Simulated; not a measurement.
**Cs3Sc: a trial structure relaxed**

Aim: relax Cs3Sc from this start, Cu3Pd type (P4/mmm, No. 123), and see where it ends.

Program: an electronic-structure code. Level of theory: DFT PBE, scalar-relativistic, plane waves, PAW. These are calculated values, not measurements.

### Step 1. The starting structure

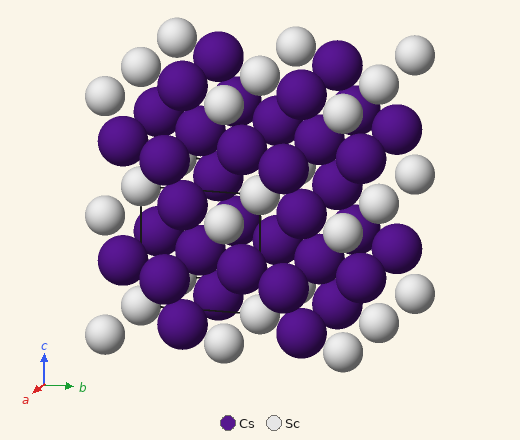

Start, viewed slightly off an axis; caesium purple, scandium white. 2×2×2 cells are drawn. Atoms on the faces are drawn again on the opposite ones.

Structure file:

```cif
data_structure
_symmetry_space_group_name_H-M 'P 1'
_symmetry_Int_Tables_number 1
_cell_length_a 5.3177
_cell_length_b 5.3177
_cell_length_c 5.2631
_cell_angle_alpha 90.000
_cell_angle_beta 90.000
_cell_angle_gamma 90.000
_cell_volume 148.83
loop_
_atom_site_label
_atom_site_type_symbol
_atom_site_fract_x
_atom_site_fract_y
_atom_site_fract_z
_atom_site_occupancy
Cs1 Cs 0.00000 0.50000 0.50000 1
Cs2 Cs 0.50000 0.00000 0.50000 1
Cs3 Cs 0.50000 0.50000 0.00000 1
Sc1 Sc 0.00000 0.00000 0.00000 1
```

### Step 2. Quick check of gap, pressure and forces

Contents of input.yaml:

```yaml
crystal:
  lattice:
    - [5.3177330318, 0.0, 0.0]
    - [0.0, 5.3177330318, 0.0]
    - [0.0, 0.0, 5.2630741583]
  atoms:
    - { symbol: Cs, position: [0.0, 0.5, 0.5] }
    - { symbol: Cs, position: [0.5, 0.0, 0.5] }
    - { symbol: Cs, position: [0.5, 0.5, 0.0] }
    - { symbol: Sc, position: [0.0, 0.0, 0.0] }
basis:
  ecutwfc: 420
kpoints:
  mp_grid: { grid: [4, 4, 4] }
hamiltonian:
  xc: pbe
scf:
  occupations: { method: gaussian, width: 0.1 }
  lower_state_search: "off"
output:
  forces: true
  stress: true
  eigenvalues: true
```

On the command line:

```bash
dft run input.yaml --threads 1 --pin off --max-ram 2560MiB --backend cpu --events-out ev --progress --plain --runs-dir out
```

The log of the run (excerpt; [...] marks lines left out):

```text
[...]
SCF converged after 6 iterations
Free energy (F): -19143.394732 eV
[...]
E sigma→0 (E₀):  -19143.368886 eV
Entropy (-TS):   -0.051691 eV (-12.923 meV/atom)
Fermi energy:    9.267668 eV
[...]
--- Forces (eV/Å), atoms counted from 1 ---
  atom   1  Cs     0.00000000    -0.00000000     0.00000000
  atom   2  Cs     0.00000000    -0.00000000     0.00000000
  atom   3  Cs     0.00000000    -0.00000000     0.00000000
  atom   4  Sc    -0.00000000     0.00000000     0.00000000
[...]
--- Stress (GPa, compression-positive) ---
        6.387369       0.000000       0.000000
        0.000000       6.387369       0.000000
        0.000000       0.000000       6.483610
  P = ⅓ Tr σ = 6.4194 GPa (64.194 kbar)
--- Band table (eV; the first three rows and the last of 18) ---
  k-point 0: bands = ["-41.0772", "-19.7277", "-19.7213", "-19.7213", "-14.3994", "-13.8291", "-13.8248", "-2.0569", "-2.0569", "-2.0459", "-0.6604", "-0.6595", "-0.6595", "-0.0860", "-0.0860", "-0.0855", "6.3757", "8.0522", "8.3185", "8.3363", "8.8702", "8.8986", "8.8986", "11.3744", [...]
[...]
```

Run time: 5.3 s. Hardware: 1 thread of Intel Xeon Platinum 8375C at 2.90GHz (Ice Lake), shared host; peak memory 0.45 GiB.

From the probe: pressure 6.4 GPa, largest force 0.00 eV/Å, gap on this mesh none (metal). Stress or forces are large, so a loose relaxation on a coarse mesh comes first.

### Step 3. A loose first relaxation

input.yaml, as its differences from that of step 2:

```diff
@@ -23 +23,6 @@
   eigenvalues: true
+relax:
+  adjacent_minimum: "off"
+  f_tol: 0.04
+  max_steps: 70
+  cell: { stress_tol: 0.4 }
```

On the command line:

```bash
dft run input.yaml --threads 1 --pin off --max-ram 2560MiB --backend cpu --events-out ev --progress --plain --runs-dir out
```

The log of the run:

```text
Warning: RAYON_NUM_THREADS=1 ignored (pool sized by the plan → 1); use --threads N
Engine: dft, x86_64-unknown-linux-gnu
Pseudopotentials: kind: paw
Pseudopotential: Cs, paw, valence charge 9, recommended cutoff 420 eV (normal), Cs.paw
Pseudopotential: Sc, paw, valence charge 11, recommended cutoff 420 eV (normal), Sc.paw
Functional definition: PBE
  parameter kappa = 0.804
  parameter beta = 0.06672455060314922
  exchange = pbe_x(kappa = kappa, mu = beta*pi^2/3)
  correlation = pbe_c(beta = beta)
Crystal: 4 atoms, lattice volume = 148.831 Å³
Basis set: ecut = 420 eV, 2929 PW (Γ), exchange–correlation on 72×72×72 points (8 copies of the dense FFT grid, shifted against one another)
Bands: 23, of which v1, the nominal top of the filled ones, is band 19 counted from 1 (18 counted from 0)
Symmetry: 16 space group operations
Space group: P4/mmm (ITA 123), of the structure as read, at distance tolerance 5.3e-5 Å
k-points: 18 of 64
Non-local potential: Cs, projectors of the file, l = 0: 3, l = 1: 2, l = 2: 2, l = 3: 2
Non-local potential: Sc, projectors of the file, l = 0: 3, l = 1: 2, l = 2: 3, l = 3: 1
PAW form: soft (Blöchl's): semilocal exchange-correlation on the pseudo side does not see the compensation charge
PAW one-centre angular grid: Cs, 194 points (default); XC on 64 Gauss nodes
PAW one-centre angular grid: Sc, 590 points (default); XC on 64 Gauss nodes
Initial density: superposition of atomic densities (neutral atoms: chi_scale 0, normalization atom), corrected by the library's trained network
Initial wavefunctions: pseudopotential atomic-orbital guess
Functional: x = pbe(κ = 0.804, μ = 0.2195149727645171), c = pbe(β = 0.06672455060314922)
SCF iter   1: F=—  HF=-19143.399641 eV  |F-HF|=—  |Δ(HF+E_count)|=         —  Δρ=3.60e-3  dr2=5.60e-2  ethr=1.77e-3  ⟨swp⟩=6.6  Hψ=4673  notcnv=0
automatic band count: the SCF goes on with 27 bands, as 23 were too few: the levels above may hold too much charge
preconditioner: auto → Kerker (q_TF=auto, 2.173 Å⁻¹)  [metal: Δε(μ)=0.021 eV  Ē_g=9.045 eV  σ=0.100 eV  W_gap=0.11  n_scr=26 (ndim 8)  ℏωp=14.9 eV  f_vac=0.000  D(μ)=10.46/eV (n_scr^D=120)]
SCF iter   2: F=—  HF=-19143.395972 eV  |F-HF|=—  |Δ(HF+E_count)|=   3.67e-3  Δρ=2.07e-3  dr2=1.62e-2  ethr=1.47e-4  ⟨swp⟩=1.0  Hψ=630  notcnv=0
SCF iter   3: F=—  HF=-19143.394733 eV  |F-HF|=—  |Δ(HF+E_count)|=   1.24e-3  Δρ=6.11e-4  dr2=1.50e-3  ethr=4.26e-5  ⟨swp⟩=1.1  Hψ=470  notcnv=0
SCF iter   4: F=—  HF=-19143.394741 eV  |F-HF|=—  |Δ(HF+E_count)|=   7.51e-6  Δρ=1.27e-4  dr2=2.65e-5  ethr=3.95e-6  ⟨swp⟩=2.3  Hψ=670  notcnv=0
SCF iter   5: F=—  HF=-19143.394732 eV  |F-HF|=—  |Δ(HF+E_count)|=   8.90e-6  Δρ=3.39e-5  dr2=4.70e-6  ethr=6.96e-8  ⟨swp⟩=2.4  Hψ=718  notcnv=0
SCF iter   6: F=-19143.394732 eV  HF=-19143.394732 eV  |F-HF|=2.46e-9  |Δ(HF+E_count)|=   1.08e-7  Δρ=6.99e-6  dr2=8.74e-8  ethr=2.63e-10  ⟨swp⟩=7.3  Hψ=2331  notcnv=0
SCF 1 converged in 6 iterations: F = -19143.394732 eV  dr2 = 8.74e-8
relax step   1: F+E_penalty+E_count = -19143.39473211 eV  Δ(F+E_penalty+E_count) = +0.000e0 eV  max|allowed force component| = 4.635e-30 eV/Å  Δτ_max = 0.0000 Å  P = +6.419 GPa  Ω = 148.831 Å³  (6 SCF iters, dr2 threshold 1.00e-7 eV, accepted)
Crystal: 4 atoms, lattice volume = 171.143 Å³
Basis set: ecut = 420 eV, 3351 PW (Γ), exchange–correlation on 72×72×72 points (8 copies of the dense FFT grid, shifted against one another)
Bands: 27, of which v1, the nominal top of the filled ones, is band 19 counted from 1 (18 counted from 0)
Initial density: handed on by an earlier stage of this run
Initial wavefunctions: those handed on with the density
iter 1 solved again at ethr=4.89e-4 eV; its pass at ethr=3.10e-3 eV (dr2=1.86e-1 eV) is discarded
SCF iter   1: F=—  HF=-19144.163707 eV  |F-HF|=—  |Δ(HF+E_count)|=         —  Δρ=5.22e-3  dr2=1.89e-1  ethr=4.89e-4  ⟨swp⟩=1.0  Hψ=2817  notcnv=0
preconditioner: auto → Kerker (q_TF=auto, 2.123 Å⁻¹)  [metal: Δε(μ)=0.009 eV  Ē_g=8.862 eV  σ=0.100 eV  W_gap=0.05  n_scr=26 (ndim 8)  ℏωp=13.9 eV  f_vac=0.000  D(μ)=9.00/eV (n_scr^D=80)]
SCF iter   2: F=—  HF=-19144.141519 eV  |F-HF|=—  |Δ(HF+E_count)|=   2.22e-2  Δρ=2.84e-3  dr2=6.24e-2  ethr=4.89e-4  ⟨swp⟩=1.1  Hψ=489  notcnv=0
SCF iter   3: F=—  HF=-19144.129556 eV  |F-HF|=—  |Δ(HF+E_count)|=   1.20e-2  Δρ=1.36e-3  dr2=7.88e-3  ethr=1.64e-4  ⟨swp⟩=2.1  Hψ=570  notcnv=0
SCF iter   4: F=—  HF=-19144.129476 eV  |F-HF|=—  |Δ(HF+E_count)|=   8.05e-5  Δρ=6.27e-4  dr2=3.34e-3  ethr=2.07e-5  ⟨swp⟩=1.7  Hψ=523  notcnv=0
SCF iter   5: F=—  HF=-19144.129226 eV  |F-HF|=—  |Δ(HF+E_count)|=   2.49e-4  Δρ=2.80e-4  dr2=7.54e-4  ethr=8.80e-6  ⟨swp⟩=1.0  Hψ=494  notcnv=0
SCF iter   6: F=—  HF=-19144.129144 eV  |F-HF|=—  |Δ(HF+E_count)|=   8.26e-5  Δρ=1.00e-4  dr2=7.82e-5  ethr=1.98e-6  ⟨swp⟩=1.3  Hψ=502  notcnv=0
SCF iter   7: F=—  HF=-19144.129292 eV  |F-HF|=—  |Δ(HF+E_count)|=   1.48e-4  Δρ=1.05e-5  dr2=4.86e-7  ethr=2.06e-7  ⟨swp⟩=2.1  Hψ=610  notcnv=0
SCF iter   8: F=-19144.129292 eV  HF=-19144.129292 eV  |F-HF|=5.90e-9  |Δ(HF+E_count)|=   1.88e-7  Δρ=2.66e-6  dr2=2.71e-8  ethr=1.05e-9  ⟨swp⟩=6.7  Hψ=2004  notcnv=0
SCF 2 converged in 8 iterations: F = -19144.129292 eV  dr2 = 2.71e-8
relax step   2: F+E_penalty+E_count = -19144.12929200 eV  Δ(F+E_penalty+E_count) = -7.346e-1 eV  max|allowed force component| = 2.687e-30 eV/Å  Δτ_max = 0.0000 Å  P = +4.265 GPa  Ω = 171.143 Å³  energy of the carried Pulay correction = -6.582e-4 eV  (8 SCF iters, dr2 threshold 4.00e-7 eV, accepted)
Crystal: 4 atoms, lattice volume = 195.776 Å³
Basis set: ecut = 420 eV, 3855 PW (Γ), exchange–correlation on 72×72×72 points (8 copies of the dense FFT grid, shifted against one another)
iter 1 solved again at ethr=1.99e-4 eV; its pass at ethr=3.10e-3 eV (dr2=7.56e-2 eV) is discarded
SCF iter   1: F=—  HF=-19144.666387 eV  |F-HF|=—  |Δ(HF+E_count)|=         —  Δρ=3.14e-3  dr2=7.91e-2  ethr=1.99e-4  ⟨swp⟩=1.2  Hψ=2683  notcnv=0
preconditioner: auto → Kerker (q_TF=auto, 2.076 Å⁻¹)  [metal: Δε(μ)=0.004 eV  Ē_g=8.611 eV  σ=0.100 eV  W_gap=0.02  n_scr=26 (ndim 8)  ℏωp=13.0 eV  f_vac=0.000  D(μ)=9.35/eV (n_scr^D=80)]
SCF iter   2: F=—  HF=-19144.656474 eV  |F-HF|=—  |Δ(HF+E_count)|=   9.91e-3  Δρ=1.80e-3  dr2=2.68e-2  ethr=1.99e-4  ⟨swp⟩=1.0  Hψ=486  notcnv=0
SCF iter   3: F=—  HF=-19144.650246 eV  |F-HF|=—  |Δ(HF+E_count)|=   6.23e-3  Δρ=6.84e-4  dr2=2.00e-3  ethr=7.06e-5  ⟨swp⟩=2.9  Hψ=744  notcnv=0
SCF iter   4: F=—  HF=-19144.650241 eV  |F-HF|=—  |Δ(HF+E_count)|=   4.70e-6  Δρ=2.25e-4  dr2=4.89e-4  ethr=5.25e-6  ⟨swp⟩=1.7  Hψ=514  notcnv=0
SCF iter   5: F=—  HF=-19144.650178 eV  |F-HF|=—  |Δ(HF+E_count)|=   6.32e-5  Δρ=4.45e-5  dr2=9.41e-6  ethr=1.29e-6  ⟨swp⟩=1.7  Hψ=569  notcnv=0
SCF iter   6: F=—  HF=-19144.650651 eV  |F-HF|=—  |Δ(HF+E_count)|=   4.72e-4  Δρ=1.40e-5  dr2=8.97e-7  ethr=2.48e-8  ⟨swp⟩=2.1  Hψ=802  notcnv=0
SCF iter   7: F=-19144.650651 eV  HF=-19144.650651 eV  |F-HF|=2.78e-8  |Δ(HF+E_count)|=   1.40e-7  Δρ=5.65e-6  dr2=1.01e-7  ethr=1.05e-9  ⟨swp⟩=6.6  Hψ=2236  notcnv=0
SCF 3 converged in 7 iterations: F = -19144.650651 eV  dr2 = 1.01e-7
relax step   3: F+E_penalty+E_count = -19144.65065065 eV  Δ(F+E_penalty+E_count) = -5.214e-1 eV  max|allowed force component| = 4.733e-30 eV/Å  Δτ_max = 0.0000 Å  P = +2.629 GPa  Ω = 195.776 Å³  energy of the carried Pulay correction = -1.287e-3 eV  (7 SCF iters, dr2 threshold 4.00e-7 eV, accepted)
[... 12 lines left out ...]
relax step   4: F+E_penalty+E_count = -19144.98690654 eV  Δ(F+E_penalty+E_count) = -3.363e-1 eV  max|allowed force component| = 1.183e-30 eV/Å  Δτ_max = 0.0000 Å  P = +1.426 GPa  Ω = 222.862 Å³  energy of the carried Pulay correction = -1.884e-3 eV  (7 SCF iters, dr2 threshold 4.00e-7 eV, accepted)
[... 12 lines left out ...]
relax step   5: F+E_penalty+E_count = -19145.15154725 eV  Δ(F+E_penalty+E_count) = -1.646e-1 eV  max|allowed force component| = 1.208e-30 eV/Å  Δτ_max = 0.0000 Å  P = +0.391 GPa  Ω = 252.518 Å³  energy of the carried Pulay correction = -2.448e-3 eV  (7 SCF iters, dr2 threshold 4.00e-7 eV, accepted)
[... 13 lines left out ...]
relax step   6: F+E_penalty+E_count = -19145.16644309 eV  Δ(F+E_penalty+E_count) = -1.490e-2 eV  max|allowed force component| = 1.578e-30 eV/Å  Δτ_max = 0.0000 Å  P = -0.024 GPa  Ω = 265.864 Å³  energy of the carried Pulay correction = -2.676e-3 eV  (8 SCF iters, accepted)
[... 11 lines left out ...]
relax step   7: F+E_penalty+E_count = -19145.25676651 eV  Δ(F+E_penalty+E_count) = -9.032e-2 eV  max|allowed force component| = 1.183e-30 eV/Å  Δτ_max = 0.0000 Å  P = +0.461 GPa  Ω = 265.864 Å³  stress off target by 4.73e-1 GPa  SCF on the basis re-selected at this cell (its energy is not comparable with the rows above)  (6 SCF iters)
[... 13 lines left out ...]
relax step   8: F+E_penalty+E_count = -19145.28866367 eV  Δ(F+E_penalty+E_count) = -3.190e-2 eV  max|allowed force component| = 1.410e-29 eV/Å  Δτ_max = 0.0000 Å  P = +0.200 GPa  Ω = 281.738 Å³  energy of the carried Pulay correction = -3.412e-4 eV  (7 SCF iters, dr2 threshold 4.00e-7 eV, accepted)
[... 14 lines left out ...]
relax step   9: F+E_penalty+E_count = -19145.29737056 eV  Δ(F+E_penalty+E_count) = -8.707e-3 eV  max|allowed force component| = 1.257e-30 eV/Å  Δτ_max = 0.0000 Å  P = +0.020 GPa  Ω = 295.237 Å³  energy of the carried Pulay correction = -6.564e-4 eV  (9 SCF iters, accepted)
iter 1 solved again at ethr=1.75e-5 eV; its pass at ethr=3.10e-3 eV (dr2=6.66e-3 eV) is discarded
SCF iter   1: F=—  HF=-19145.297918 eV  |F-HF|=—  |Δ(HF+E_count)|=         —  Δρ=4.58e-5  dr2=9.41e-7  ethr=1.75e-5  ⟨swp⟩=2.5  Hψ=3325  notcnv=0
eigensolver tolerance schedule: the retry pair's looser diagonalisation over-reported the residual by 7069.50 of it (diagonalisation noise at an unbounded share of the residual, at the tolerance the schedule requests for it); recorded, not acted on — ethr = c·dr2/N_el stays at c = 1.0e-1
preconditioner: auto → Kerker (q_TF=auto, 1.939 Å⁻¹)  [metal: Δε(μ)=0.052 eV  Ē_g=8.349 eV  σ=0.100 eV  W_gap=0.28  n_scr=32 (ndim 8)  ℏωp=10.6 eV  f_vac=0.000  D(μ)=12.17/eV (n_scr^D=92)]
SCF iter   2: F=—  HF=-19145.297871 eV  |F-HF|=—  |Δ(HF+E_count)|=   4.67e-5  Δρ=2.42e-5  dr2=2.42e-7  ethr=2.48e-9  ⟨swp⟩=3.3  Hψ=952  notcnv=0
SCF iter   3: F=—  HF=-19145.297872 eV  |F-HF|=—  |Δ(HF+E_count)|=   1.14e-6  Δρ=3.45e-6  dr2=6.61e-9  ethr=6.37e-10  ⟨swp⟩=2.1  Hψ=829  notcnv=0
iter 4 did not close the SCF: its close was put off for the readings that it lacked (scf_convergence_deferred on its scf_iter line)
SCF iter   4: F=-19145.297872 eV  HF=-19145.297872 eV  |F-HF|=1.31e-10  |Δ(HF+E_count)|=   1.88e-8  Δρ=3.13e-7  dr2=3.55e-10  ethr=1.74e-11  ⟨swp⟩=2.0  Hψ=581  notcnv=0
iter 5 did not close the SCF: its close was put off for the readings that it lacked (scf_convergence_deferred on its scf_iter line)
SCF iter   5: F=-19145.297872 eV  HF=-19145.297872 eV  |F-HF|=8.00e-11  |Δ(HF+E_count)|=  4.37e-11  Δρ=1.23e-7  dr2=1.41e-10  ethr=1.00e-12  ⟨swp⟩=2.7  Hψ=862  notcnv=0
SCF iter   6: F=-19145.297872 eV  HF=-19145.297872 eV  |F-HF|=7.28e-12  |Δ(HF+E_count)|=  1.09e-11  Δρ=8.26e-8  dr2=3.65e-11  ethr=1.00e-12  ⟨swp⟩=3.9  Hψ=1658  notcnv=0
SCF 10 converged in 6 iterations: F = -19145.297872 eV  dr2 = 3.65e-11
relax step  10: F+E_penalty+E_count = -19145.29787235 eV  Δ(F+E_penalty+E_count) = -5.018e-4 eV  max|allowed force component| = 1.479e-30 eV/Å  Δτ_max = 0.0000 Å  P = +0.018 GPa  Ω = 295.237 Å³  stress off target by 2.72e-2 GPa  SCF on the basis re-selected at this cell (its energy is not comparable with the rows above)  (6 SCF iters)
basis re-selected at this cell: Δ(F+E_penalty+E_count) = -5.018e-4 eV, ΔP = -0.001 GPa vs the last step (what re-selecting the basis moved, of the pressure what is left beyond the Pulay correction that the steps carried, after the strain that the cell walked since its last selection, with what the two solves' SCF thresholds leave and, on support functions, any second-order correction that the steps lacked; it is no measure of the basis error at this ecutwfc). This SCF's stress stands 2.72e-2 GPa from its target on what of the cell is left free (relax.cell.stress_tol is 4.00e-1 GPa) and its largest allowed force component is 1.48e-30 eV/Å (relax.f_tol is 4.00e-2 eV/Å): within both
SCF converged after 6 iterations
Free energy (F): -19145.297872 eV
Harris-Foulkes:  -19145.297872 eV  (|F-HF|=7.28e-12)
Internal energy: -19145.237019 eV  (E = F + TS)
E sigma→0 (E₀):  -19145.267446 eV
Entropy (-TS):   -0.060854 eV (-15.213 meV/atom)
Fermi energy:    3.647921 eV
--- Per-component energies (eV) ---
  E_band       = -470.324667
  E_kinetic    = 679.311094
  E_local      = -2207.445500  (includes V_loc(G=0)·N_el)
  E_nonlocal   = 176.788680
  E_hartree    = 779.937095
  E_xc         = -620.623588
  E_vxc        = -499.702893  (∫ρ·V_xc dr)
  E_paw        = -16156.255511  (= ΣΔE_a)
  E_vpaw       = -179.150292  (= ΣTr[D̂ρ^β])
  E_aug_tail   = 0.000006  (compensation charges beyond the density's cutoff)
  E_ewald      = -1796.949295
  E_smearing   = -0.060854  (= −TS)
  E_closure    = 0.000000  (closes the sum)
  Σ components = -19145.297872   (vs F -19145.297872, Δ=0.00e0)
--- Forces (eV/Å), atoms counted from 1 ---
  atom   1  Cs    -0.00000000    -0.00000000     0.00000000
  atom   2  Cs     0.00000000    -0.00000000     0.00000000
  atom   3  Cs    -0.00000000    -0.00000000     0.00000000
  atom   4  Sc     0.00000000     0.00000000     0.00000000
  max |Σ_I F_I| component: 2.76e-30 eV/Å
--- Stress (GPa, compression-positive) ---
        0.013899       0.000000       0.000000
        0.000000       0.013899       0.000000
        0.000000       0.000000       0.027152
  P = ⅓ Tr σ = 0.0183 GPa (0.183 kbar)
--- Band table (eV; the first three rows and the last of 18) ---
  k-point 0: bands = ["-47.6155", "-26.2149", "-26.2149", "-26.2144", "-19.7036", "-19.6605", "-19.6547", "-6.7270", "-6.7237", "-6.7237", "-6.4474", "-6.4474", "-6.4438", "-6.3620", "-6.3613", "-6.3613", "1.2087", "3.3652", "3.4471", "3.4479", "3.7654", "3.7693", "3.7693", "5.1760", "5.1760", "5.2110", "5.4125"]
  k-point 1: bands = ["-47.6155", "-26.2149", "-26.2149", "-26.2144", "-19.6973", "-19.6667", "-19.6546", "-6.6955", "-6.6955", "-6.6844", "-6.4625", "-6.4625", "-6.4491", "-6.4232", "-6.3773", "-6.3773", "1.4780", "3.2731", "3.5719", "3.6421", "3.8045", "3.8334", "3.8334", "4.3905", "4.8255", "4.8255", "5.5098"]
  k-point 2: bands = ["-47.6155", "-26.2149", "-26.2149", "-26.2144", "-19.6839", "-19.6801", "-19.6546", "-6.6580", "-6.6580", "-6.5959", "-6.5301", "-6.4909", "-6.4909", "-6.4544", "-6.3894", "-6.3894", "1.9393", "2.7757", "3.7002", "3.8463", "3.9235", "3.9235", "3.9440", "4.2321", "4.5786", "4.5786", "5.5022"]
  k-point 17: bands = ["-47.6155", "-26.2150", "-26.2150", "-26.2144", "-19.6799", "-19.6690", "-19.6690", "-6.8990", "-6.6529", "-6.6529", "-6.6421", "-6.4182", "-6.4171", "-6.3266", "-6.3266", "-6.3240", "2.1176", "3.4681", "3.4694", "3.4694", "3.9860", "3.9917", "4.4154", "4.4190", "4.4190", "4.8416", "4.8416"]
--- Relaxed structure (8 steps of the walk, 8 accepted, 2 SCFs on fresh bases) ---
  F+E_penalty+E_count = -19145.29787235 eV   max|allowed force component| = 1.479e-30 eV/Å   (the final SCF, on the basis selected at the relaxed cell)
  cell:  # Å, volume = 295.2374 Å³
    - [6.672656810798656, 1.5460593194761444e-33, 0.0]
    - [0.0, 6.672656810798656, 0.0]
    - [0.0, 0.0, 6.6309200941847]
  atoms:
    - { symbol: Cs, position: [5.633280100771821e-36, 0.5, 0.5] }
    - { symbol: Cs, position: [0.5, 4.3299553535342825e-36, 0.5] }
    - { symbol: Cs, position: [0.5, 0.5, 0.0] }
    - { symbol: Sc, position: [2.1854819563043708e-35, -5.9779654501220715e-36, 0.0] }
```

Run time: 67 s. Hardware: 1 thread of Intel Xeon Platinum 8375C at 2.90GHz (Ice Lake), shared host; peak memory 0.57 GiB.

The steps of the relaxation:

```
step  energy from step 1 (eV/cell)  largest force component (eV/Å)  pressure (GPa)  volume (Å³)
   1                        0.0000                          0.0000            6.42       148.83
   2                       -0.7346                          0.0000            4.27       171.14
   3                       -1.2559                          0.0000            2.63       195.78
   4                       -1.5922                          0.0000            1.43       222.86
   5                       -1.7568                          0.0000            0.39       252.52
   6                       -1.7717                          0.0000           -0.02       265.86
   7                       -1.8620                          0.0000            0.46       265.86
   8                       -1.8939                          0.0000            0.20       281.74
   9                       -1.9026                          0.0000            0.02       295.24
  10                       -1.9031                          0.0000            0.02       295.24
```

Step 1 is the start. Steps 7, 10 each repeat the geometry before them on a plane-wave basis chosen anew, so the energy can jump there without any move.

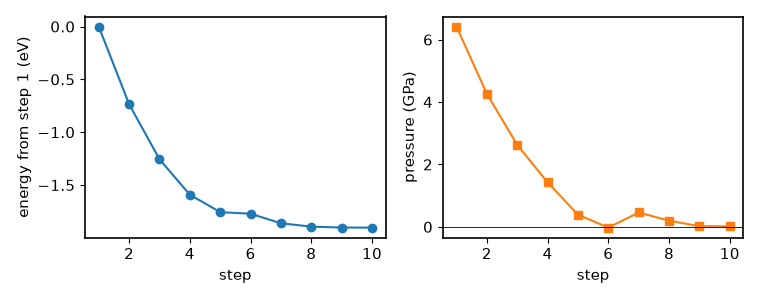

Energy and pressure along the relaxation.

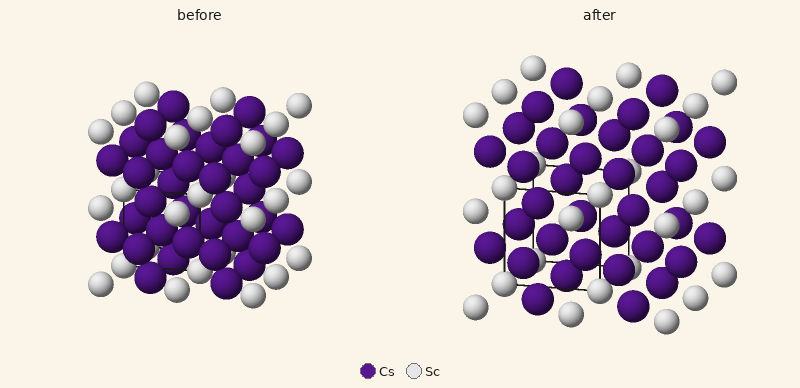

Before and after, at one scale.

|  | before | after | change |
| --- | --- | --- | --- |
| a (Å) | 5.318 | 6.673 | +25.5 % |
| b (Å) | 5.318 | 6.673 | +25.5 % |
| c (Å) | 5.263 | 6.631 | +26.0 % |
| volume (Å³/atom) | 37.21 | 73.81 | +98.4 % |
| shortest distance (Å) | 3.741 | 4.704 | +25.7 % |
| space group (0.01 Å) | P4/mmm | P4/mmm | same |

The run keeps the 16 symmetry operations of the start, so it could not have lowered the symmetry.

(Part 1 of 2 ends here.)
